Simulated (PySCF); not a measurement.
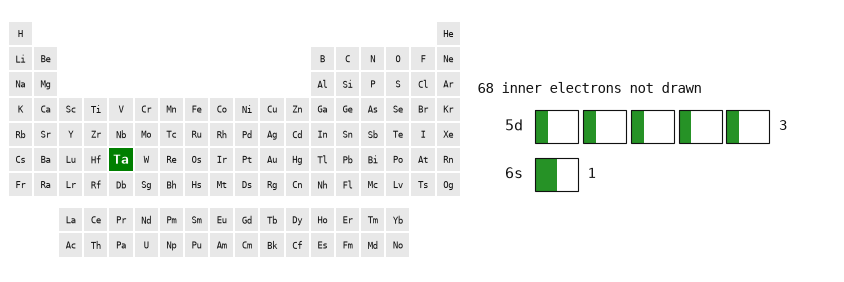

Fig. 1: Left, the place of tantalum in the periodic table; right, the outer shells of the nominal configuration: a box for each of the 2l + 1 orbitals, shaded by the share of the shell that is filled, with the electron count at the right.

Atomic calculation, with input and output: Ta⁺

Ta⁺, configuration 1s2 2s2 2p6 3s2 3p6 3d10 4s2 4p6 4d10 4f14 5s2 5p6 5d3 6s1, multiplicity 5. Computed at this level: unrestricted r2SCANh, aug-cc-pwCVDZ-PP with ECP60, scalar-relativistic core potential (PySCF).

**Input file**
```python
from pyscf import gto, scf, dft, mp, cc
mol = gto.M(atom="Ta 0 0 0", charge=1, spin=4, symmetry="D2h",
            basis="aug-cc-pwCVDZ-PP",
            ecp="aug-cc-pwCVDZ-PP")
mf = dft.UKS(mol, xc="HYB_MGGA_XC_R2SCANH")
mf.irrep_nelec = {'Ag': (2, 1), 'B1g': (1, 0), 'B2g': (1, 0), 'B3g': (1, 0), 'B1u': (1, 1), 'B2u': (1, 1), 'B3u': (1, 1)}
mf.kernel()
```

The script is an equivalent of what the driver set up; the driver started from orbitals of its own, so the log can be shorter than this script's would be, and it computed the properties (radii, ⟨L²⟩, response) afterwards. It held the occupations shell by shell, which the script's counts by irreducible representation don't always enforce.

Hardware: 1 CPU thread, shared host.

**Output (extracts)**
```
damping factor = 0
level_shift factor = 0
DIIS = <class 'pyscf.scf.diis.CDIIS'>
diis_start_cycle = 1
diis_space = 10
diis_damp = 0
SCF conv_tol = 1e-09
SCF conv_tol_grad = None
number electrons alpha = 8  beta = 4
XC functionals = HYB_MGGA_XC_R2SCANH
    M. Bursch, H. Neugebauer, S. Ehlert, and S. Grimme.,  J. Chem. Phys. 156, 134105 (2022)
cycle= 1 E= -57.0440657272319  delta_E= -0.00403  |g|= 0.0144  |ddm|= 0.569
cycle= 2 E= -57.0441415333285  delta_E= -7.58e-05  |g|= 0.00684  |ddm|= 0.133
cycle= 3 E= -57.0441600740402  delta_E= -1.85e-05  |g|= 0.000463  |ddm|= 0.0479
cycle= 4 E= -57.0441602132155  delta_E= -1.39e-07  |g|= 1.92e-05  |ddm|= 0.00374
cycle= 5 E= -57.0441602134935  delta_E= -2.78e-10  |g|= 7.77e-07  |ddm|= 0.00017
converged SCF energy = -57.0441602134935  <S^2> = 6.0023857  2S+1 = 5.0009542
```

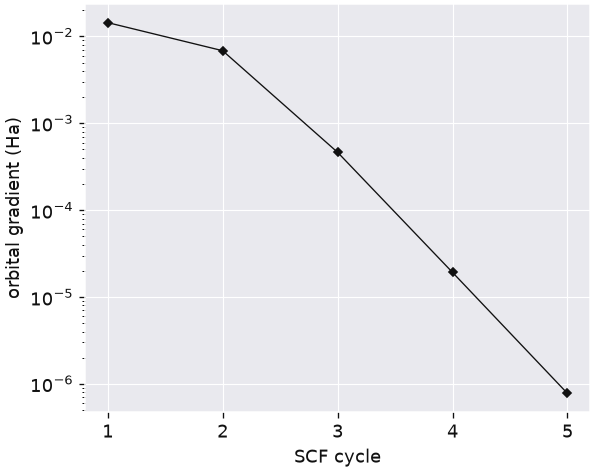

Fig. 2: Convergence: orbital gradient against the SCF cycle. The residual falls at every step. It goes from 0.014 to 7.8×10⁻⁷ in 5 steps.

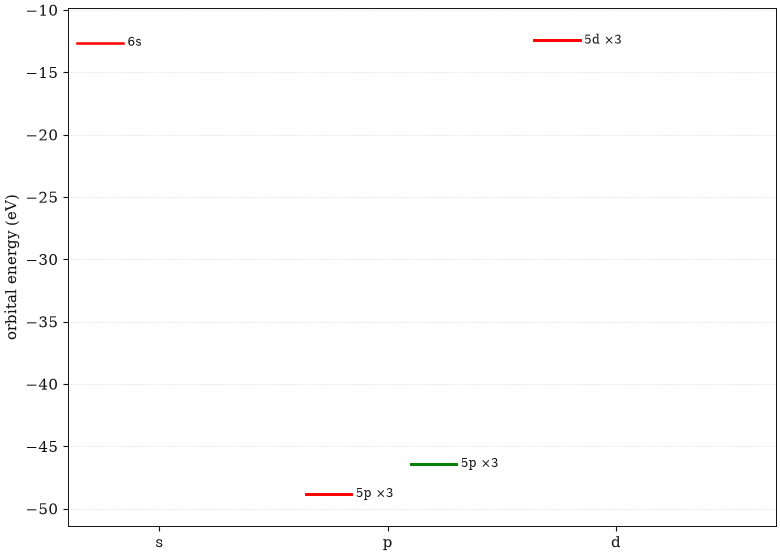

Fig. 3: Orbital energies of the mean field, from the top down to −48.8 eV, by angular momentum, α spin at the left of each column and β at the right; ×n counts the orbitals under one label. The highest filled orbital is 5d α at −12.4 eV, the lowest empty one d α at −9.86 eV.

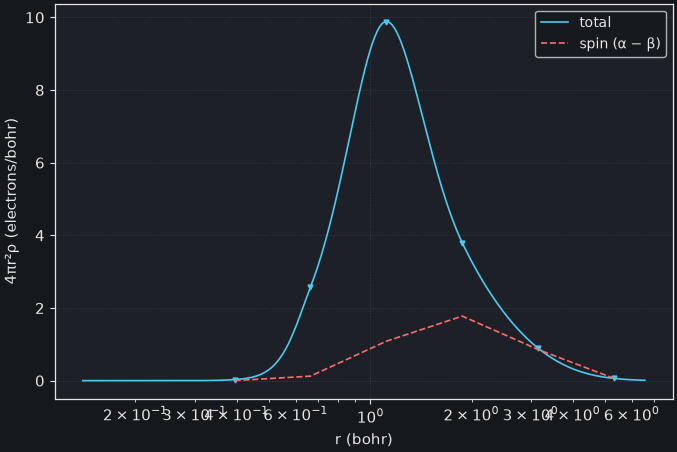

Fig. 4: Spherically averaged radial density 4πr²ρ of the mean field (valence electrons alone, under a core potential) and its spin part; markers are the stored points, which are sparse, and the line is a monotone interpolation between them. The largest stored value is 9.89 electrons/bohr at r = 1.1 bohr. Root-mean-square radii of the shells: 5s 1.19, 5p 1.39, 5d 2.27, 6s 3.23 bohr.

**Results in brief**

- outcome: converged
- total energy (valence electrons, under a core potential): −57.044160 hartree
- ⟨S²⟩: 6.002
- ⟨L²⟩: 12.01
- SCF iterations: 5
- CPU time: 2.7 s (integrals apart)
